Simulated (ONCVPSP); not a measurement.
**Pseudopotential generation, with input and output: Ag**

- system: silver (Ag, Z = 47), core [Ar] 3d10, reference valence 4s2 4p6 4d10 (an ion of charge +1), valence charge 19.
- method: ONCV potential, PBE, scalar-relativistic, made with ONCVPSP 4.0.1

## Input
```
# ATOM AND REFERENCE CONFIGURATION
# atsym  z   nc   nv     iexc    psfile
  Ag 47.00    6    3        4      upf
#
#   n    l    f
    1    0    2.00
    2    0    2.00
    2    1    6.00
    3    0    2.00
    3    1    6.00
    3    2   10.00
    4    0    2.00
    4    1    6.00
    4    2   10.00
#
# PSEUDOPOTENTIAL AND OPTIMIZATION
# lmax
    2
#
#   l,   rc,      ep,       ncon, nbas, qcut
    0    0.72    0.00    4    9    6.70
    1    0.96    0.00    4    7   12.30
    2    0.96    0.00    5    9    8.00
#
# LOCAL POTENTIAL
# lloc, lpopt,  rc(5),   dvloc0
    4    2    0.48   -1.00
#
# VANDERBILT-KLEINMAN-BYLANDER PROJECTORs
# l, nproj, debl
    0    2    2.50
    1    2    1.30
    2    2    1.80
#
# MODEL CORE CHARGE
# icmod, fcfact, rcfact
    3    2.75    1.55
#
# LOG DERIVATIVE ANALYSIS
# epsh1, epsh2, depsh
   -5.00    5.00    0.04
#
# OUTPUT GRID
# rlmax, drl
    6.00    0.01
#
# TEST CONFIGURATIONS
# ncnf
    4
# nvcnf
#   n    l    f
    4
    4    0    2.00
    4    1    6.00
    4    2   10.00
    5    0    1.00
#
    3
    4    0    2.00
    4    1    6.00
    4    2    9.00
#
    3
    4    0    2.00
    4    1    6.00
    4    2    8.00
#
    5
    4    0    2.00
    4    1    6.00
    4    2    9.00
    5    0    1.00
    5    1    1.00
#
```

Run as:
```bash
oncvpsp.x < Ag.dat > Ag.out
```

## Log (extracts)
```
ONCVPSP  (Optimized Norm-Conservinng Vanderbilt PSeudopotential)
scalar-relativistic version 4.0.1

#   n    l    f        energy (Ha)
    1    0    2.00    -9.3117794E+02
    2    0    2.00    -1.3735472E+02
    2    1    6.00    -1.2323165E+02
    3    0    2.00    -2.5424592E+01
    3    1    6.00    -2.0785926E+01
    3    2   10.00    -1.3471876E+01
    4    0    2.00    -3.7953436E+00
    4    1    6.00    -2.4557366E+00
    4    2   10.00    -5.7471253E-01

Reference configufation results
  iterations    26
  all-electron total energy (Ha)   -5.31574974D+03

Begin loop to  construct optimized pseudo wave functions
and semi-local pseudopoentials for all angular momenta

WARNING wellstate: negative energy specified for n= 5 l=  0
WARNING scattering state with energy  0.25000000
WARNING will be used for the first projector

   Wellstate for l =  0  n =  6
     eigenvalue =   0.2500
     asymptotic potential =   0.7500
     half-point radius =  5.3963

Calculating optimized projector #   1

 for l=   0

    Fraction of norm inside rc  0.253042
    Optimizing pswf for qcut=   6.72 a_B^-1,  ecut=  22.59 Ha
    Residual kinetic energy error=  6.43D-02 Ha

    Energy error per electron        Cutoff
         Ha          eV             Ha
         0.01000     0.27211      111.37
         0.00100     0.02721      437.36
         0.00010     0.00272      579.61

Calculating optimized projector #   2

 for l=   0

    Fraction of norm inside rc  0.012923
    Optimizing pswf for qcut=   6.72 a_B^-1,  ecut=  22.59 Ha
    Residual kinetic energy error=  1.19D-02 Ha

    Energy error per electron        Cutoff
         Ha          eV             Ha
         0.01000     0.27211       23.44
         0.00100     0.02721       34.18
         0.00010     0.00272      194.41
         0.00001     0.00027      580.01

WARNING wellstate: negative energy specified for n= 5 l=  1
WARNING scattering state with energy  0.25000000
WARNING will be used for the first projector

   Wellstate for l =  1  n =  5
     eigenvalue =   0.2500
     asymptotic potential =   0.7500
     half-point radius =  2.3770

Calculating optimized projector #   1

 for l=   1

    Fraction of norm inside rc  0.494741
    Optimizing pswf for qcut=  12.30 a_B^-1,  ecut=  75.70 Ha
    Residual kinetic energy error=  2.18D-06 Ha

    Energy error per electron        Cutoff
         Ha          eV             Ha
         0.01000     0.27211       42.01
         0.00100     0.02721       54.29
         0.00010     0.00272       63.64
         0.00001     0.00027       70.78

Calculating optimized projector #   2

 for l=   1

    Fraction of norm inside rc  0.055519
    Optimizing pswf for qcut=  12.30 a_B^-1,  ecut=  75.70 Ha
    Residual kinetic energy error=  5.66D-05 Ha

    Energy error per electron        Cutoff
         Ha          eV             Ha
         0.01000     0.27211       28.17
         0.00100     0.02721       43.01
         0.00010     0.00272       54.82
         0.00001     0.00027      194.50

   Wellstate for l =  2  n =  5
     eigenvalue =   1.2253
     asymptotic potential =   1.7253
     half-point radius =  2.5026

Calculating optimized projector #   1

 for l=   2

    Fraction of norm inside rc  0.261838
    Optimizing pswf for qcut=   8.00 a_B^-1,  ecut=  32.00 Ha
    Residual kinetic energy error=  8.06D-03 Ha

    Energy error per electron        Cutoff
         Ha          eV             Ha
         0.01000     0.27211       30.50
         0.00100     0.02721      197.69
         0.00010     0.00272      309.68
         0.00001     0.00027      343.47

Calculating optimized projector #   2

 for l=   2

    Fraction of norm inside rc  0.083201
    Optimizing pswf for qcut=   8.00 a_B^-1,  ecut=  32.00 Ha
    Residual kinetic energy error=  6.90D-03 Ha

    Energy error per electron        Cutoff
         Ha          eV             Ha
         0.01000     0.27211       28.72
         0.00100     0.02721       64.81
         0.00010     0.00272      213.09
         0.00001     0.00027      373.63

Construct Vanderbilt / Kleinmman-Bylander projectors

B matrix Hermiticity error, ll=   0
   1   2   -4.3005E-04

  Orthonormal projector coefficients  2.0840E+02  2.4490E+01

B matrix Hermiticity error, ll=   1
   1   2    4.2455E-04

  Orthonormal projector coefficients  2.5040E+01  2.5950E+00

B matrix Hermiticity error, ll=   2
   1   2    2.2781E-04

  Orthonormal projector coefficients  1.6720E+02  9.8947E+00

Model core correction analysis
  based on d2Exc/dn_idn_j

d2excae - all-electron derivatives

   -3.410777D-02   -3.041084D-02   -1.900144D-02
   -3.041100D-02   -2.835275D-02   -1.962432D-02
   -1.900165D-02   -1.962442D-02   -1.912716D-02

d2excps - pseudofunction derivatives with no core correction

   -3.809415D-02   -3.359044D-02   -2.087064D-02
   -3.359071D-02   -3.096140D-02   -2.110786D-02
   -2.087097D-02   -2.110800D-02   -1.981791D-02

rms 2nd derivative error    2.467207E-03

rmatch, rhocmatch    0.6078   26.5272

Teter function model core charge with specified parameters

d2excps - pseudofunction derivatives with core correction

   -3.135915D-02   -2.862686D-02   -1.842851D-02
   -2.862697D-02   -2.717121D-02   -1.926574D-02
   -1.842865D-02   -1.926580D-02   -1.894309D-02

rms 2nd derivative error    1.344287E-03

Pseudoatom total energy -146.833290

Diagnostic tests using Vanderbilt-Kleinman-Bylander pseudopotentials
  1 or more projectors used as specified by nproj input data

   l    rcore       rmatch      e in        delta e   norm test  slope test

   0   0.7229634   0.7449141  -3.7953436   0.0000644   1.0002284   1.0000850
run_diag: lschvkbbe ERROR   2   1   0  60  2.50000000E-01  1.75000000E-01
   0   0.7229634   0.7449141   0.2500000  -0.0750000   0.0271823   0.0283329

   1   0.9634282   0.9926800  -2.4557366  -0.0000506   1.0001898   1.0002709
   1   0.9634282   0.9926800   0.2500000   0.0000180   1.0005662   1.0005662

   2   0.9634282   0.9926800  -0.5747125   0.0000729   1.0001451   1.0000179
   2   0.9634282   0.9926800   1.2252875   0.0001115   1.0004503   1.0004503

 Testing for bound ghosts
   n   l    E NL Schr. Eq   E Basis Diag.   E Cutoff

       0                      -13.850472    661.77  WARNING - GHOST(-)
   1   0       -3.795279       -3.771508    661.77

   2   1       -2.455787       -2.452250    238.54

   3   2       -0.574640       -0.514302    475.76

 Testing for highly-localized positive-energy ghosts
       l    <radius>/rc     E Basis Diag.   E Cutoff

       0        0.418709       76.248661    661.77  WARNING - GHOST(+)

       0        0.574906      570.520009    661.77  WARNING - GHOST(+)

       2        0.756055      148.141341    475.76  WARNING - GHOST(+)

       2        0.956653      301.498847    475.76  WARNING - GHOST(+)

Test configuration 0

   n   l     f        eae           eps        diff
   1   0  2.0000 -931.17794105
   2   0  2.0000 -137.35471882
   2   1  6.0000 -123.23165041
   3   0  2.0000  -25.42459222
   3   1  6.0000  -20.78592568
   3   2 10.0000  -13.47187614
   4   0  2.0000   -3.79534359   -3.79527923    6.44D-05
   4   1  6.0000   -2.45573665   -2.45578730   -5.06D-05
   4   2 10.0000   -0.57471253   -0.57463962    7.29D-05

    Total energies and differences
      AE_ref= -5.31574974D+03  AE_tst= -5.31574974D+03  dif=  0.00D+00
      PS_ref= -1.46833290D+02  PS_tst= -1.46833290D+02  dif= -8.24D-13
      PSP excitation error=  8.24D-13

Test configuration 1

psatom: WARNING lschvkbb convergence error n,l,iter=   2   0   2
ea(ii),et,emin,emax -4.147464E-01 -4.562211E-01 -4.562211E-01 -4.562211E-01
run_config: WARNING for fully non-local PS atom, stg. 2
 WARNING no output for configuration 2

Test configuration 2

   n   l     f        eae           eps        diff
   1   0  2.0000 -931.71426486
   2   0  2.0000 -137.89520165
   2   1  6.0000 -123.77184656
   3   0  2.0000  -25.96282433
   3   1  6.0000  -21.32416253
   3   2 10.0000  -14.01061277
   4   0  2.0000   -4.32171691   -4.32154955    1.67D-04
   4   1  6.0000   -2.97584812   -2.97585379   -5.68D-06
   4   2  9.0000   -1.06173819   -1.06163373    1.04D-04

    Total energies and differences
      AE_ref= -5.31574974D+03  AE_tst= -5.31493707D+03  dif=  8.13D-01
      PS_ref= -1.46833290D+02  PS_tst= -1.46020637D+02  dif=  8.13D-01
      PSP excitation error=  2.02D-05

Test configuration 3

   n   l     f        eae           eps        diff
   1   0  2.0000 -932.32996728
   2   0  2.0000 -138.51675968
   2   1  6.0000 -124.39310896
   3   0  2.0000  -26.57836582
   3   1  6.0000  -21.93971211
   3   2 10.0000  -14.62717815
   4   0  2.0000   -4.91358089   -4.91324993    3.31D-04
   4   1  6.0000   -3.55868593   -3.55857275    1.13D-04
   4   2  8.0000   -1.60745893   -1.60724809    2.11D-04

    Total energies and differences
      AE_ref= -5.31574974D+03  AE_tst= -5.31360700D+03  dif=  2.14D+00
      PS_ref= -1.46833290D+02  PS_tst= -1.44690567D+02  dif=  2.14D+00
      PSP excitation error=  1.75D-05

Test configuration 4

psatom: WARNING lschvkbb convergence error n,l,iter=   2   0   2
ea(ii),et,emin,emax -7.640925E-01 -8.405017E-01 -8.405017E-01 -8.405017E-01
run_config: WARNING for fully non-local PS atom, stg. 2
 WARNING no output for configuration 5
```

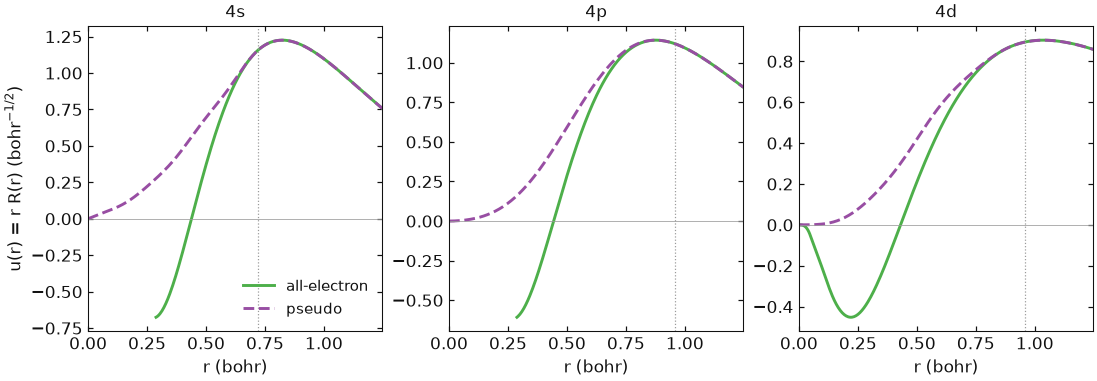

Figure 1. All-electron valence functions (solid) with their pseudo partners (dashed). Dotted lines mark the matching radii. The innermost oscillations of some all-electron curves aren't drawn. Pseudo-waves: 4s has no node; 4p has no node; 4d has no node.

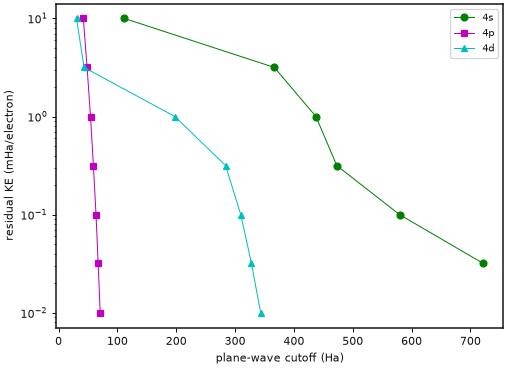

Figure 2. Residual kinetic energy of the pseudo-waves (the first of each channel, and further valence shells) beyond the plane-wave cutoff, as the generator prints it.

- Hardest wave at 1 mHa per electron: 4s, with rc = 0.72 bohr and qcut = 6.7 1/bohr. The optimisation minimises, but can't always remove, the kinetic energy above qcut²/2 = 22.4 Ha, and a larger rc would as a rule soften the wave at some cost in transferability.
- Cutoffs for the occupied states: 437 Ha for 1 mHa and 580 Ha for 0.1 mHa per electron. The first is set by 4s.
- Cutoffs for 1 mHa per electron: 4s: 437 Ha; 4d: 198 Ha; 4p: 54 Ha. The potential isn't sound: its ghost test gives GHOST(-) flagged for s at -376.9 eV; no localised positive-energy state flagged (flags above 300 eV left out).

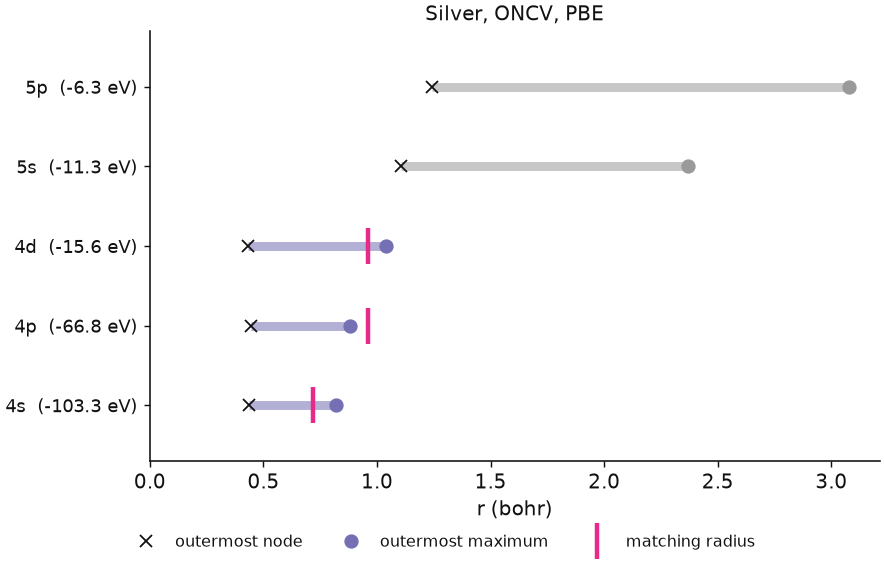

Figure 3. Outer shells of the all-electron reference atom: each bar runs from the outermost node (or the nucleus) to the outermost maximum of u(r); the tick is the radius chosen for the pseudo-wave. Shells without a tick have no pseudo-wave of their own. Levels, nodes and maxima are from ld1.x, scalar-relativistic.

- Radii against the shells: 4s: 0.72 bohr, between node and maximum; 4p: 0.96 bohr, outside the maximum; 4d: 0.96 bohr, between node and maximum.

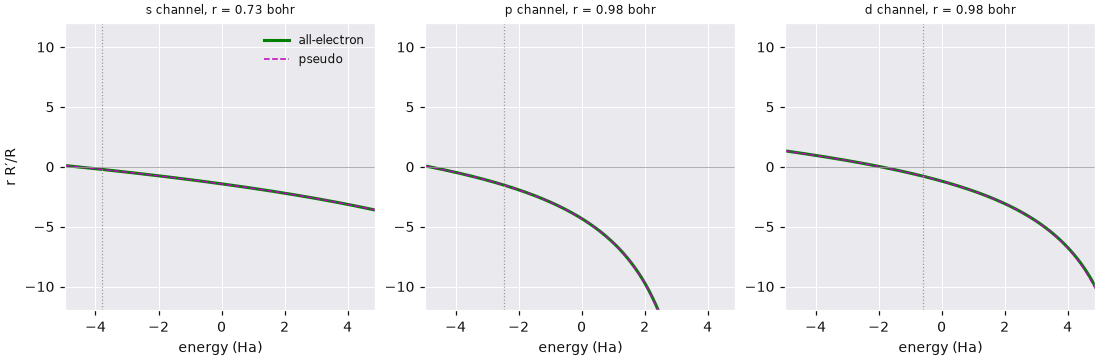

Figure 4. Logarithmic derivatives r R′/R at the test radius against energy, all-electron atom (solid) and pseudo-atom (dashed). Here R(r) is the radial function. The dotted line marks the reference energy of the channel. Not drawn: f: not judged.

- Zeros of the logarithmic derivative: s: all-electron -4.6 Ha, pseudo -4.6 Ha; p: all-electron -4.8 Ha, pseudo -4.8 Ha; d: all-electron -1.9 Ha, pseudo -1.9 Ha.
- Ghost states: the plot shows none: pseudo and all-electron curves have the same branches in all channels drawn. The separate test gives: GHOST(-) flagged for s at -376.9 eV; no localised positive-energy state flagged (flags above 300 eV left out). The bound ghosts lie below the range of the plot.

## Summary

- outcome: generated, with a ghost state
- cutoffs needed: 437 Ha and 580 Ha (the cutoffs at which the residual kinetic energy of the hardest occupied pseudo-wave falls to 1 and 0.1 mHa per electron)
- ghost test: GHOST(-) flagged for s at -376.9 eV; no localised positive-energy state flagged (flags above 300 eV left out)
- configuration tests: 2 of 4 tests not solved
- rms error of d²Exc/dni dnj: 2.47 mHa without and 1.34 mHa with the model core
- largest excitation error among the tests solved: +0.5 meV (all-electron minus pseudo) for 4s2 4p6 4d9
- range over which the phases arctan(r R′/R) at the test radius agree within 0.05 rad (a looser test near the poles than one of phase shifts): s: over the whole range computed; p: over the whole range computed; d: over the whole range computed; f: not judged, local potential alone
- hardware: 1 CPU thread, shared host
- wall time: 6 s

## Notes

The potential has a bound ghost state, so it can't be used as it stands. Warnings of the program, in the generation or the tests: wellstate: negative energy specified for n= 5 l= 0; wellstate: negative energy specified for n= 5 l= 1.
